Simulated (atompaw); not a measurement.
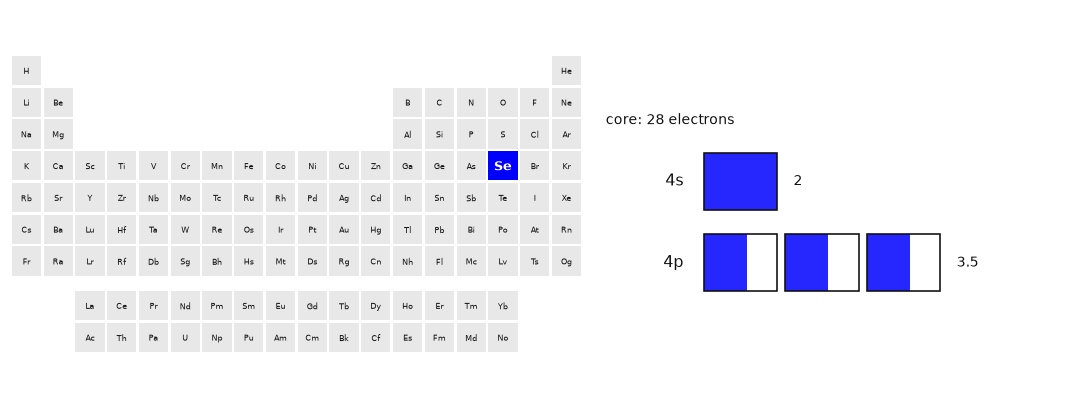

*Left, the place of selenium in the periodic table; right, the valence shells of the reference configuration: a box for each of the 2l + 1 orbitals, shaded by the share of the shell that is filled, with the electron count at the right.*

**Pseudopotential generation, with input and output: Se**

- system: selenium (Se, Z = 34), core [Ar] 3d10, reference valence 4s2 4p3.5 (an ion of charge +0.5), valence charge 6.
- method: PAW (atompaw) potential, LDA (PW92), scalar-relativistic, made with atompaw 4.2.0.5

### The input
```
Se 34
LDA-PW scalarrelativistic loggrid 1500 logderivrange -4 5 226
4 4 3 0 0 0
4 1 3.5
0 0 0
c
c
c
v
c
c
v
c
1
1.80 1.55 1.25 1.65
y
-1.05
n
y
0.15
n
bloechl gaussian
bessel
```

The lines that ask for output files, and the closing END, are left off the end of the input.

Command:
```bash
atompaw < Se.input > Se.log
```

### The program's output
```
 Completed calculations for Se (AE)

 Exchange-correlation type: LDA, Perdew-Wang correlation

 Radial integration grid is logarithmic
 r0 =   2.4881001E-04 h =   8.4595402E-03   n =      1500 rmax =   8.0000000E+01

 Scalar relativistic calculation

 AEatom converged in  30 iterations
   nz     =  34.00
   delta  =       7.494544699481E-17

 All Electron Orbital energies:
  n  l      occupancy      energy
  1  0      2.0000000E+00 -9.1790478E+02
  2  0      2.0000000E+00 -1.1831360E+02
  3  0      2.0000000E+00 -1.5999250E+01
  4  0      2.0000000E+00 -1.6244558E+00
  2  1      6.0000000E+00 -1.0421775E+02
  3  1      6.0000000E+00 -1.1592016E+01
  4  1      3.5000000E+00 -8.0469154E-01
  3  2      1.0000000E+01 -4.2918970E+00

 Total energy
   Total                    :    -4853.25645155780057

 ---
 Completed calculations for Se (SC)

 Exchange-correlation type: LDA, Perdew-Wang correlation

 Radial integration grid is logarithmic
 r0 =   2.4881001E-04 h =   8.4595402E-03   n =      1500 rmax =   8.0000000E+01

 Scalar relativistic calculation

 SCatom converged in   4 iterations
   nz     =  34.00
   delta  =       3.137044392720E-16

 Valence Electron Orbital energies:
  n  l      occupancy      energy
   4  0      2.0000000E+00 -1.6244558E+00
   4  1      3.5000000E+00 -8.0469154E-01

 Total energy
   Total                    :    -4853.25645155714756
   Valence                  :     -182.27769800627084

 PAW parameters:
       lmax =            1
         rc =    1.8076327383264899
        irc =         1052
   rc_shape =    1.5522783379763911
    rc_vloc =    1.2563334165551387
    rc_core =    1.6609845969866364
   Vloc: truncated form - Vps(r)=A.sin(qr)/r for r<rc
   Projector type: Bloechl + Gram-Schmidt ortho.
   Gaussian compensation charge shape with gausstol =   1.0000E-04

 Number of basis functions     4
 No.   n  nodes  l      Energy         Cp coeff         Occ
  1    4    3    0   -0.1624456E+01 -0.1282078E+02  0.2000000E+01
  2  999    4    0   -0.1050000E+01  0.8189160E+01  0.0000000E+00
  3    4    2    1   -0.8046915E+00 -0.1096901E+02  0.3500000E+01
  4  999    3    1    0.1500000E+00  0.2071065E+02  0.0000000E+00

 Eigenvalues of overlap operator (in the basis of projectors):
    1       -1.94500787E-02
    2       -1.24757810E-02
    3        1.46037155E+00
    4        3.41236057E+00

The overlap operator has at least one negative eigenvalue!
It might be not positive definite...
Program is stopping.
This probably means that your projectors are too similar
or that your PAW basis is incomplete.
Advice: try to change your input parameters (f.i. : reference energies).
```

### What the run reported

```tsv
quantity	value
outcome	ended with an error
hardware	1 CPU thread, shared host
wall time	1.7 s
```

### What went wrong

The generator stopped with the message “atompaw: The overlap operator has at least one negative eigenvalue!”. In words: the overlap operator built from these waves and projectors is not positive definite.
